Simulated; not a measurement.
## CH4FSi: frequency calculation

System: CH4FSi, multiplicity 2, SMILES [CH2][SiH2]F.
Method: MP2/6-31G*, UHF.

The geometry was optimised with MP2/6-31G*.

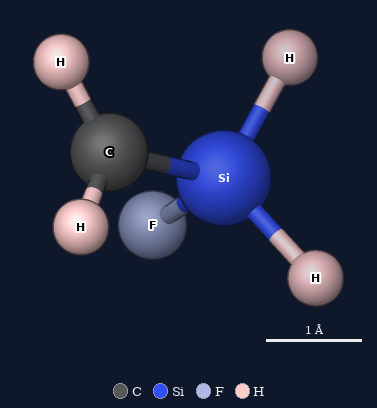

**Figure 1.** The input geometry (ball-and-stick view, seen at a tilt).

**Input file**
```yaml
basis:
  gaussian:
    orbitals: "6-31G*"
crystal:
  periodic: [false, false, false]
  atoms:
    - {symbol: C, position_ang: [-0.865459, 0.302196, -0.623840]}
    - {symbol: Si, position_ang: [0.603405, -0.168405, 0.389237]}
    - {symbol: F, position_ang: [0.449438, -1.671326, 0.983881]}
    - {symbol: H, position_ang: [-0.936698, 0.091696, -1.686000]}
    - {symbol: H, position_ang: [-1.747206, 0.768397, -0.196400]}
    - {symbol: H, position_ang: [0.735654, 0.754782, 1.540185]}
    - {symbol: H, position_ang: [1.822067, -0.145240, -0.452663]}
total_charge: 0
magnetization:
  spin_polarized: true
  initial_magnetization: 1
correlation:
  method: mp2
phonons:
  temperatures:
    t_min: 298.15
    t_max: 298.15
    t_step: 1
```

Machine: 1 thread of Arm Neoverse V1, 112 GiB of memory available, shared host.

Launched with:
```bash
dft run job.yaml --threads 1 --pin off --max-ram 3480MiB --events-out events.jsonl --progress --plain --runs-dir runs
```

**The program's output**
```
Functional definition: HF
  name "HF"
  exchange = exact_x
  correlation = 0
these checks for a lower state are left out or cut short: cluster_reference
608 factors; integrals over basis functions are off by at most 5.2e-4 eV
mean field evaluation 1: about -11660.2066 eV, gradient 1.9e1 eV
mean field evaluation 2: about -11660.2477 eV, gradient 1.9e1 eV
mean field evaluation 4: about -11661.9757 eV, gradient 2.0e0 eV
mean field evaluation 8: about -11662.0155 eV, gradient 3.0e-1 eV
mean field -11662.01741576 eV, -428.5712352298 hartree, gradient 3.8e-6 eV, S^2 0.759645; 0 other end points of the search recorded, 0 dependent functions left out
7 core orbitals not correlated: weight in the atoms' cores, before any rotation towards them, 1.000 or more for the frozen orbitals, at most 0.000 for the correlated occupied ones
reference -11662.01741576 eV, -428.5712352298 hartree; 10, 9 occupied and 40, 41 virtual orbitals, 608 factors
second order -9.66889519 eV of doubles, -0.00000000 eV of singles
the calculation of the forces begins
mean field evaluation 16: about -11661.9620 eV, gradient 1.9e-1 eV
these checks for a lower state are left out or cut short: starts, cluster_reference, orbital_swaps, neighbouring_geometries, increment
608 factors; integrals over basis functions are off by at most 5.2e-4 eV
mean field -11662.01650979 eV, -428.5712019360 hartree, gradient 2.0e-6 eV, S^2 0.759647; 0 other end points of the search recorded, 0 dependent functions left out
[... from here on the field's lines of each further geometry are left out, up to the last ...]
7 core orbitals not correlated: weight in the atoms' cores, before any rotation towards them, 1.000 or more for the frozen orbitals, at most 0.000 for the correlated occupied ones
reference -11662.01780349 eV, -428.5712494788 hartree; 10, 9 occupied and 40, 41 virtual orbitals, 608 factors
second order -9.66848302 eV of doubles, -0.00000000 eV of singles
the calculation of the forces begins
these checks for a lower state are left out or cut short: starts, cluster_reference, orbital_swaps, neighbouring_geometries, increment
608 factors; integrals over basis functions are off by at most 5.2e-4 eV
mean field -11662.01697621 eV, -428.5712190767 hartree, gradient 2.4e-6 eV, S^2 0.759645; 0 other end points of the search recorded, 0 dependent functions left out
7 core orbitals not correlated: weight in the atoms' cores, before any rotation towards them, 1.000 or more for the frozen orbitals, at most 0.000 for the correlated occupied ones
reference -11662.01697621 eV, -428.5712190767 hartree; 10, 9 occupied and 40, 41 virtual orbitals, 608 factors
second order -9.66930936 eV of doubles, -0.00000000 eV of singles
the calculation of the forces begins
mean field evaluation 352: about -11661.9615 eV, gradient 1.9e-1 eV
Total energy: -11671.68631095 eV, -428.9265605744 hartree
Atom 0 at    -0.865459     0.302196    -0.623840 Å, force    -0.001309    -0.000217    -0.001260 eV/Å
Atom 1 at     0.603405    -0.168405     0.389237 Å, force     0.000254     0.000072     0.000028 eV/Å
Atom 2 at     0.449438    -1.671326     0.983881 Å, force    -0.000106     0.000020     0.000006 eV/Å
Atom 3 at    -0.936698     0.091696    -1.686000 Å, force     0.000079     0.000493     0.001465 eV/Å
Atom 4 at    -1.747206     0.768397    -0.196400 Å, force     0.000673    -0.000372    -0.000467 eV/Å
Atom 5 at     0.735654     0.754782     1.540185 Å, force     0.000289    -0.000027     0.000027 eV/Å
Atom 6 at     1.822067    -0.145240    -0.452663 Å, force     0.000119     0.000030     0.000200 eV/Å
Dipole moment:    -0.121580     0.292582    -0.198346 e Å
Vibrations: 106.04 273.69 520.48 623.31 779.05 789.91 888.24 894.60 986.16 1010.29 1491.73 2342.39 2347.85 3224.89 3324.43 cm⁻¹, zero-point energy 1.215235 eV
Checks for a lower state left out: cluster_reference
```

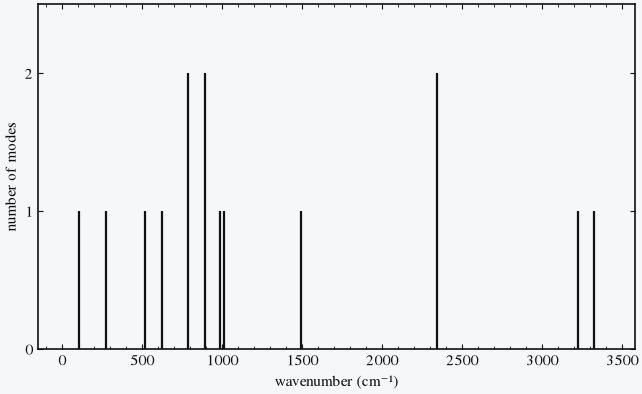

**Figure 2.** Harmonic vibrational wavenumbers from the force constants; neighbouring modes closer than 15 cm⁻¹ are counted in one stick. 15 modes from 106 to 3324 cm⁻¹, none imaginary.

**Summary**

```json
{"quantity": "outcome", "value": "converged"}
{"quantity": "total energy", "value": "−428.926561 hartree"}
{"quantity": "SCF energy", "value": "−428.571235 hartree"}
{"quantity": "MP2 energy", "value": "−428.926561 hartree"}
{"quantity": "correlation energy", "value": "−0.355325 hartree"}
{"quantity": "basis functions", "value": "57"}
{"quantity": "largest force", "value": "0.002 eV/Å"}
{"quantity": "⟨S²⟩", "value": "0.760"}
{"quantity": "SCF solution under orbital rotations", "value": "stable"}
{"quantity": "zero-point energy", "value": "0.044659 hartree"}
{"quantity": "wavenumbers, lowest and highest", "value": "106 and 3324 cm⁻¹"}
{"quantity": "wall time", "value": "62 s"}
{"quantity": "peak memory", "value": "0.12 GiB"}
```
